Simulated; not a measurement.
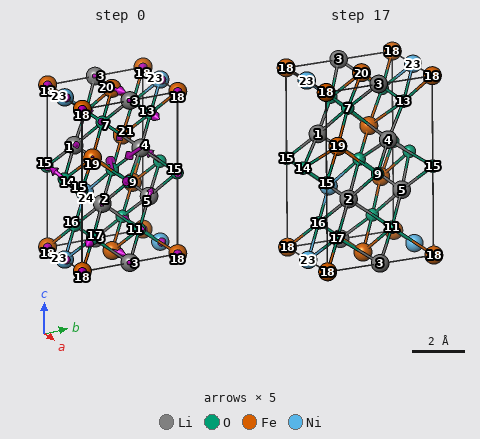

The structure of crystalline Li$_{5}$Fe$_{5}$Ni$_{2}$O$_{12}$ (a generated structure, set up in P1) (coarse preliminary run) before (left) and after (right) a relaxation, at one scale. The purple arrows give the displacements (the part carried along by the change of the cell is left out), 5 times their true length.

Style: ball-and-stick. Shown: the cell of the calculation (origin shifted), slightly off an axis.

Case: elements placed on the rock salt lattice with unlike neighbours.

Computed with DFT PBE, scalar-relativistic, plane waves, PAW.

The input:
```yaml
crystal:
  lattice:
    - [-3.727, -3.727, 0.0]
    - [0.0, 3.727, 3.727]
    - [-3.727, 3.727, -3.727]
  atoms:
    - { symbol: Li, position: [0.3360374494, 0.1602520817, 0.662463285] }
    - { symbol: Li, position: [0.6654741597, 0.3355370381, 0.3336941699] }
    - { symbol: Li, position: [0.0030287783, 0.5006475975, 0.0021796522] }
    - { symbol: Li, position: [0.8441387918, 0.6730593661, 0.6664516908] }
    - { symbol: Li, position: [0.6636119108, 0.8257974232, 0.3254425092] }
    - { symbol: O, position: [0.1767184478, 0.3413281749, 0.8307418224] }
    - { symbol: O, position: [0.6658259934, 0.33595283, 0.8349971571] }
    - { symbol: O, position: [0.5042907836, 0.4998390914, 0.5013880156] }
    - { symbol: O, position: [0.993458395, 0.4947309275, 0.5000587714] }
    - { symbol: O, position: [0.3337403371, 0.6644231443, 0.1684258138] }
    - { symbol: O, position: [0.8319436696, 0.6636301525, 0.1642264668] }
    - { symbol: O, position: [0.1716822637, 0.8373455563, 0.8325738084] }
    - { symbol: O, position: [0.6674977858, 0.8393911143, 0.8360625231] }
    - { symbol: O, position: [0.5025140042, 0.997012563, 0.497571517] }
    - { symbol: O, position: [0.9998296563, 0.9972507668, 0.5018300619] }
    - { symbol: O, position: [0.3354975755, 0.1670621458, 0.1692358367] }
    - { symbol: O, position: [0.8345251975, 0.1759655806, 0.1630731236] }
    - { symbol: Fe, position: [0.9987779723, 0.0049967379, 0.0018116485], spin: 4.0 }
    - { symbol: Fe, position: [0.8350754451, 0.1712375916, 0.6589704859], spin: 4.0 }
    - { symbol: Fe, position: [0.4973151123, 0.498870757, 0.0008020484], spin: 4.0 }
    - { symbol: Fe, position: [0.3273258634, 0.6673696781, 0.6684804652], spin: 4.0 }
    - { symbol: Fe, position: [0.1673837319, 0.832874088, 0.3344771845], spin: 4.0 }
    - { symbol: Ni, position: [0.4957095393, 0.0041161857, 0.9994583881], spin: 2.0 }
    - { symbol: Ni, position: [0.1694595885, 0.334137843, 0.3275126222], spin: 2.0 }
  symmetry: { detect: false }
basis:
  ecutwfc: 420
kpoints:
  mp_grid: { grid: [3, 3, 2], shift: [0.0, 0.0, 0.5] }
hamiltonian:
  xc: pbe
scf:
  occupations: { method: gaussian, width: 0.1 }
  lower_state_search: "off"
output:
  forces: true
  stress: true
  eigenvalues: true
  populations: true
magnetization:
  spin_polarized: true
relax:
  adjacent_minimum: "off"
  f_tol: 0.04
  max_steps: 50
  cell: { stress_tol: 0.3 }
```

Launched with:
```bash
dft run input.yaml --threads 4 --pin off --max-ram 9216MiB --backend cpu --events-out ev --progress --plain --runs-dir out
```

Q: Describe what moved and what it gained.

A: The run was cut off at its time limit before the relaxation converged, so the last structure is only a point on the way. After 15 accepted moves (17 points after the start) the energy has fallen by 439 meV per atom. The largest force component goes from 2.1 to 0.12 eV/Å. Pressure: 75.00 GPa at the start and −0.02 GPa at the end. The line search rejected the trial step at point 15 of the run. At 1 point the geometry stayed and the basis and grid were re-selected for the new cell (energy shift of 45.1 meV per atom at most each time). The atom that moves furthest relative to the cell is O8 (0.24 Å roughly along [−3 1 1]). By element the largest moves are O 0.24 Å, Li 0.22 Å, Fe 0.15 Å, Ni 0.10 Å. Cell: a 5.271 → 5.816 Å (+10.3 %), b 5.271 → 5.803 Å (+10.1 %), c 6.455 → 7.166 Å (+11.0 %), α 90.0° → 92.1°, β 90.0° → 88.3°, γ 120.0° → 118.7°. Volume +36.5 %. Among the contacts that change: Li4–O12 1.840 → 2.385 Å, Fe18–Fe20 2.615 → 3.049 Å, O13–Fe21 1.892 → 2.296 Å, Li4–Fe21 2.562 → 2.954 Å. Bond angles that change, for instance: Li4–O13–Ni23 179.5° → 170.1°, O8–Li1–O14 91.0° → 100.3°, O14–Li5–O17 88.2° → 97.5°. The space group stays P1 (No. 1). The program noted that the starting moments weren't kept. Cost: 11 min on 4 threads of AMD EPYC 7R43 64-Core Processor (Zen 3), with other jobs on the host, peak memory 1.8 GiB.
